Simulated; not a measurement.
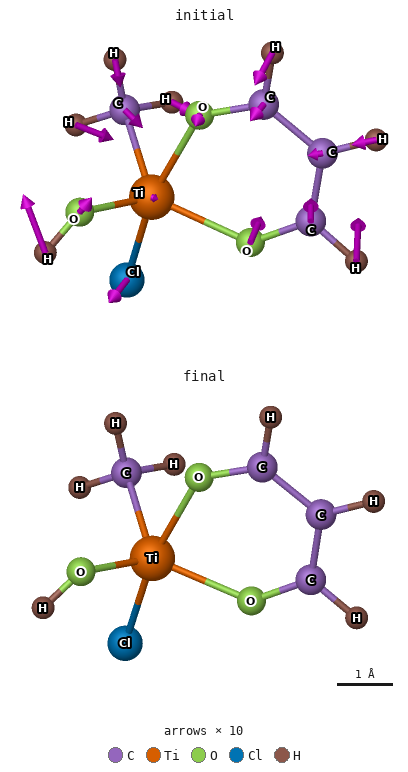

The structure of C4H7ClO3Ti before (top) and after (bottom) a relaxation, at one scale. The purple arrows give the displacements, magnified 10 times.

A ball-and-stick model, seen at a tilt.

The start comes from PBE-D4/def2-SVP.

Theory: RKS PBE0-D4/def2-TZVP. Set-up: force threshold 0.005 eV/Å; at most 150 steps.

Q: Summarise the run.

A: The atom that moves furthest after the best rigid fit is an H atom (0.13 Å). By element the largest moves are H 0.13 Å, O 0.08 Å, Cl 0.08 Å, C 0.07 Å, Ti 0.01 Å. Near-neighbour distances that change, for instance: C–Ti 3.514 → 3.479 Å, C–Ti 2.095 → 2.072 Å, O–Ti 2.007 → 1.985 Å, C–C 1.401 → 1.382 Å. Bond angles that change, for instance: C–Ti–O 127.4° → 124.5°, Cl–Ti–O 163.1° → 165.9°, O–Ti–O 121.4° → 123.7°. The energy falls by 7.64 kJ/mol in 12 geometry steps. The largest force component goes from 0.92 to 0.002 eV/Å. The run took about 40 s of wall time on a shared GPU.

Hardware used: one NVIDIA H100 GPU, with 4 threads of AMD EPYC 7R13. The host and GPU were shared, and the program was a development build.
